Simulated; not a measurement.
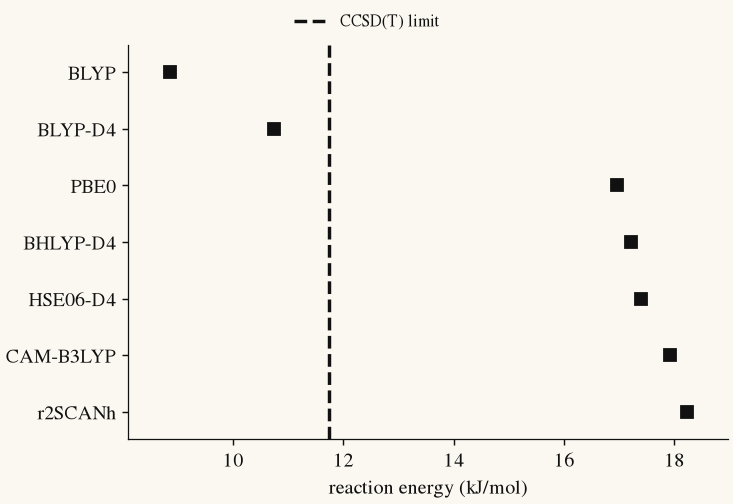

Electronic reaction energy of C₃H₅FOS (CSC1(F)CO1) + H₂Te ([TeH2]) → C₂H₃FOTe (FC1([TeH])CO1) + CH₄S (CS) (SMILES in brackets) at several levels (functionals in def2-TZVPP unless a basis is named), isolated molecules at PBE0-D4 triple-zeta geometries, minima by their frequencies, no zero-point or thermal terms. The line is frozen-core CCSD(T) at the basis limit (MP2 extrapolated from triple and quadruple zeta, plus CCSD(T) less MP2 in a smaller set). No dispersion term is added to BLYP, PBE0, CAM-B3LYP and r2SCANh. Core potentials past Kr.

### What range do the values span, the line included?

From 8.9 kJ/mol (BLYP) to 18.2 kJ/mol (r2SCANh).

### What do zero-point energy and temperature add?

Zero-point change 3.9 kJ/mol; at 298.15 K and 1 bar the CCSD(T) limit plus thermal terms gives an enthalpy of reaction of 15.1 and a free energy of 10.0 kJ/mol (harmonic PBE0-D4 modes, ideal gas).

Note: outer-core shells are correlated without core-valence functions, which makes the correlated values less sure; spin-orbit coupling is left out, and with Te it can shift these values; one conformer of each flexible molecule.
